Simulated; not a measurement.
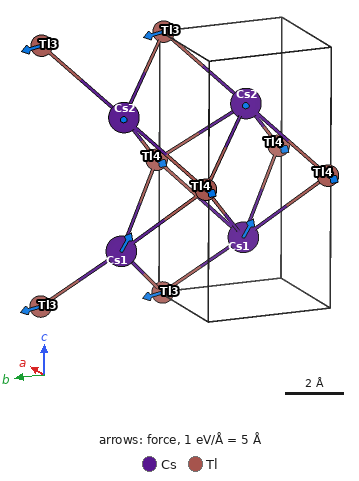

Starting geometry of crystalline CsTl (a generated structure, set up in P1) (coarse preliminary run) with the computed forces as blue arrows. A ball-and-stick model of the cell of the calculation, repeated 1 × 2 × 1 with one cell outlined, seen from a free direction.

Theory: DFT PBE, scalar-relativistic, plane waves, PAW.

Input
```yaml
crystal:
  lattice:
    - [-0.0238000143, 4.7368168346, -0.0422377484]
    - [-0.0395584912, -0.0422377484, 4.5965629427]
    - [9.3773758918, -0.0476000285, -0.0791169824]
  atoms:
    - { symbol: Cs, position: [0.5161546591, 0.5056378278, 0.2390826432] }
    - { symbol: Cs, position: [0.5038168272, 0.4935645257, 0.7526068824] }
    - { symbol: Tl, position: [-0.0148612785, -0.0242300708, -0.0010719494] }
    - { symbol: Tl, position: [-0.0051102078, 0.0250277173, 0.5093824238] }
basis:
  ecutwfc: 420
kpoints:
  mp_grid: { grid: [6, 6, 4] }
hamiltonian:
  xc: pbe
scf:
  occupations: { method: gaussian, width: 0.2 }
  lower_state_search: "off"
output:
  forces: true
  stress: true
  eigenvalues: true
relax:
  adjacent_minimum: "off"
  f_tol: 0.025
  max_steps: 60
  cell: { stress_tol: 0.25 }
```

Launched with:
```bash
dft run input.yaml --threads 1 --pin off --max-ram 2048MiB --backend cpu --events-out ev --progress --plain --runs-dir out
```

Q: What follows when this structure is relaxed?

A: It isn't relaxed: the largest force vector, on Cs1, is 0.19 eV/Å. The atoms end up moving mostly along the starting forces (cosine between the two patterns 0.95). Tl4 moves most relative to the cell: 0.13 Å roughly along [1 −3 −1]. By element the largest moves are Tl 0.13 Å, Cs 0.12 Å. The drawn cell changes as follows: a 4.737 → 4.674 Å (−1.3 %), b 4.597 → 4.631 Å (+0.7 %), c 9.378 → 9.392 Å (+0.1 %), α 91.0° → 90.2°, β 90.6° → 90.1°, γ 91.0° → 90.2°; the volume changes by −0.4 %. Some distances before and after: Cs1–Tl4 4.284 → 4.067 Å, Cs1–Tl3 3.843 → 4.043 Å, Cs2–Tl3 3.871 → 4.014 Å, Cs1–Tl4 (another image) 4.186 → 4.061 Å. The space group, which depends on the tolerance, stays P1 (No. 1). Over 2 accepted moves (3 points after the start) the energy falls by 9.0 meV per atom. The largest force component goes from 0.15 to 0.0071 eV/Å. Pressure: 0.01 GPa at the start and −0.03 GPa at the end. The SCF was repeated once at an unchanged geometry on a basis and grid sized afresh for the cell, which shifted the energy by less than 0.05 meV per atom at most. Cost: 2.8 min on 1 thread of Intel(R) Xeon(R) Platinum 8259CL CPU @ 2.50GHz (Skylake/Cascade Lake), on a shared host, peak memory 0.69 GiB.
